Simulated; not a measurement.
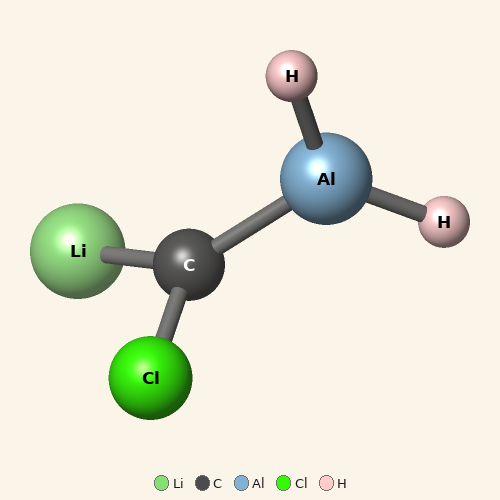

The species has charge +1 and is a spin singlet. The computed structure is the end point of a PBE0-D4/def2-TZVP optimisation. No frequency run is at hand to confirm it as a minimum. Level of theory: RKS PBE0-D4/def2-TZVPP.

Estimate the HOMO energy (Kohn–Sham orbital).

−11.22 eV.

Give the HOMO–LUMO gap at this level.

3.13 eV.

Time and hardware: the PBE0-D4/def2-TZVPP run behind this (6 atoms in its input) took 1.4 s of wall time on 2 threads of Intel Xeon 6975P-C. The host was shared with other jobs. The program was a development build.
